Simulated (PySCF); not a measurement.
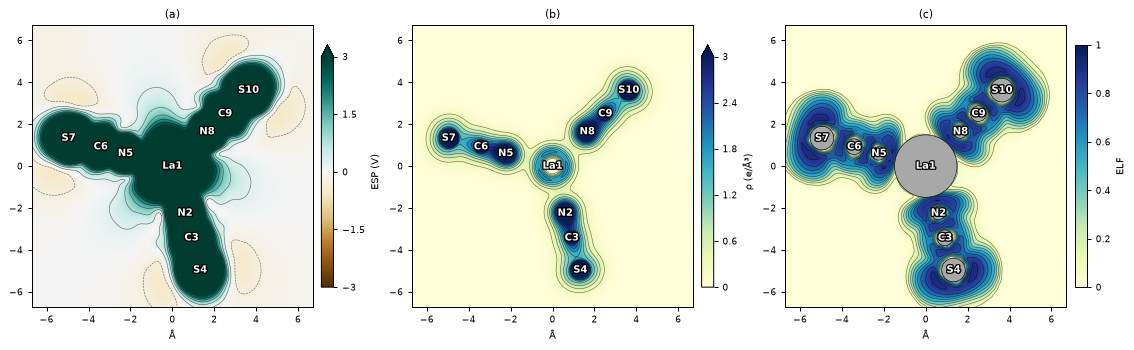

Figure. C3LaN3S3 (La(NCS)3). (a) electrostatic potential; (b) electron density; (c) electron localisation function on the molecular plane. Grey discs cover the atomic cores in the ELF map.

Core potentials replace the inner electrons of La.

Theory: RKS PBE, La lcecp-1-SVP with ECP46, N def2-SVP, C def2-SVP, S def2-SVP; non-relativistic Hamiltonian with scalar-relativistic core potentials where named; density fitting in PySCF.

Input

```
mol = gto.M(atom='''
La     0.00000    -0.00000    -0.00000
N      2.32510    -0.00002    -0.00000
C      3.54437    -0.00003    -0.00000
S      5.13386    -0.00004    -0.00000
N     -1.16253     2.01361    -0.00000
C     -1.77216     3.06953    -0.00000
S     -2.56689     4.44607    -0.00000
N     -1.16257    -2.01359     0.00000
C     -1.77221    -3.06950     0.00000
S     -2.56697    -4.44603     0.00000''',
    basis={'La': 'lcecp-1-SVP', 'N': 'def2-SVP', 'C': 'def2-SVP', 'S': 'def2-SVP'},
    ecp={'La': 'lcecp-1-SVP'},
    charge=0, spin=0)
mf = dft.RKS(mol, xc='PBE')
mf.grids.atom_grid = (75, 302)  # f atoms: at least (60, 302), unpruned
mf = mf.density_fit()  # La AutoAux, N def2-universal-JKFIT, C def2-universal-JKFIT, S def2-universal-JKFIT
mf.conv_tol = 1e-09; mf.max_cycle = 55
mf.kernel(dm0)
```

Run with:

```sh
OMP_NUM_THREADS=4 python run.py
```

**Describe what can be read from this map.**

The section cuts through La, N, C and S sites.
C–N (1.22 Å): ρ is about 3 e/Å³ halfway; the ELF peaks at about 0.85 between the atoms; a multiple bond.
C–S (1.59 Å): the density is about 1.6 e/Å³ at the midpoint; the ELF peaks at about 0.90 between the atoms; localised, covalent bonding.
La–N (2.33 Å): ρ is about 0.54 e/Å³ halfway; the ELF peaks at about 0.90 in the valence shell of N, 0.6 Å from its nucleus, and drops to about 0.20 between the two atoms: a closed-shell, largely ionic contact.
The ELF also peaks beside S4, S7 and S10, away from the bonds: lone-pair regions.
Outside the dense part of the molecule the potential is most negative (−0.6 V) near S4, S7 and S10.

Timing: the PySCF run behind this (10 atoms in its input) took 21 s of wall time on 4 threads of Arm Neoverse V2. The host was shared, so the time is rough.
